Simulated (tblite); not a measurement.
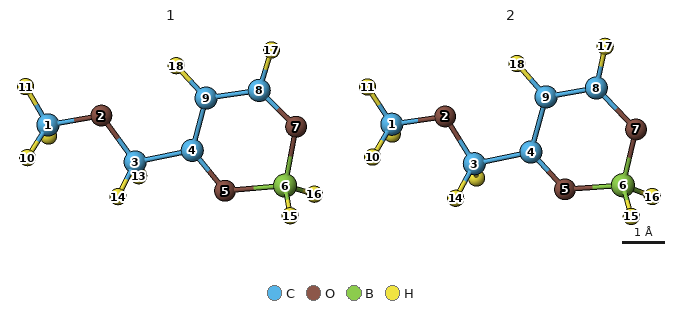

Two geometries of C5H9BO3, drawn at one scale. One is the start of a relaxation, the other its converged end. The picture is a ball-and-stick view, seen at a tilt.

Method: GFN2-xTB geometry optimisation, gas phase in tblite. 

**Which geometry has the lower energy?**

Structure 1 is the relaxed one. The largest move after the best rigid fit is that of an H atom, 0.18 Å. By element the largest moves are H 0.18 Å, O 0.10 Å, C 0.10 Å, B 0.06 Å. Some distances before and after: C–O 1.398 → 1.261 Å, C–C 1.476 → 1.395 Å, B–O 1.489 → 1.551 Å, C–C 1.325 → 1.387 Å. Among the angles between lasting bonds that change: H–B–H 108.7° → 115.8°, O–C–H 121.9° → 115.2°, H–C–H 104.2° → 109.5°. The energy falls by 19.2 kcal/mol in 40 geometry steps. Cost: 1.2 s on 1 thread of Intel(R) Xeon(R) Processor @ 2.50GHz (shared host).
